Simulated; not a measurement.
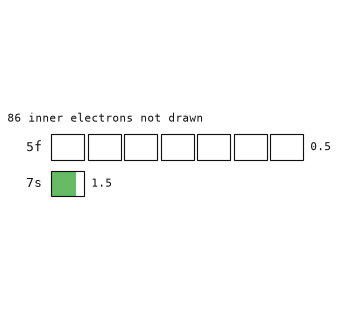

Fig. 1: The outer shells as the input fills them: a box for each of the 2l + 1 orbitals, shaded by the share of the shell that is filled, with the electron count at the right.

Run report: Ra, atomic calculation

System: Ra, configuration [Rn] 5f0.5 7s1.5.
Method: scalar-relativistic Kohn-Sham, PBE, spin-polarised, spherical densities, point nucleus (a radial solver).

## Input
```
Z 88
configuration [Rn] 5f0.5 7s1.5
relativity scalar-relativistic
functional pbe,pbe
spin polarised
nucleus point
c 137.035999084
```

Energies in input and log are in hartree, lengths in bohr.

## The program's output
```
1s      1   1.0000       -3830.97879556
2s      1   1.0000        -704.10006495
2p      1   3.0000        -592.96302446
3s      1   1.0000        -174.71287910
3p      1   3.0000        -143.50717714
3d      1   5.0000        -114.65158099
4s      1   1.0000         -42.92354272
4p      1   3.0000         -32.71841314
4d      1   5.0000         -21.84429063
4f      1   7.0000         -10.09169640
5s      1   1.0000          -8.98734701
5p      1   3.0000          -5.94323712
5d      1   5.0000          -2.62042694
5f      1   0.5000          -0.01131926
6s      1   1.0000          -1.36205684
6p      1   3.0000          -0.68610163
7s      1   1.0000          -0.18161046
1s      2   1.0000       -3830.97870168
2s      2   1.0000        -704.10001008
2p      2   3.0000        -592.96297646
3s      2   1.0000        -174.71282177
3p      2   3.0000        -143.50712088
3d      2   5.0000        -114.65152732
4s      2   1.0000         -42.92345384
4p      2   3.0000         -32.71831392
4d      2   5.0000         -21.84417794
4f      2   7.0000         -10.09157940
5s      2   1.0000          -8.98715026
5p      2   3.0000          -5.94297739
5d      2   5.0000          -2.61997511
5f      2   0.0000          -0.11169615
6s      2   1.0000          -1.36106215
6p      2   3.0000          -0.68385229
7s      2   0.5000          -0.17132786
Etot -24974.240295719374
Ekin 28897.27069222368
Encl -62830.66905891568
Eh 9395.36481879215
Exc -436.206747819528
err 0.0013573042001958303
it 170
```

## Outcome

```tsv
quantity	value
outcome	not converged
total energy	−24974.2403 hartree
kinetic energy	28897.2707 hartree
electron–nucleus energy	−62830.6691 hartree
Hartree energy	9395.3648 hartree
exchange–correlation energy	−436.206748 hartree
SCF iterations	170
hardware	1 CPU thread, shared host
wall time	4.1 s
```

## What went wrong

The run did not meet its convergence test in 170 iterations, so its last values are not results.
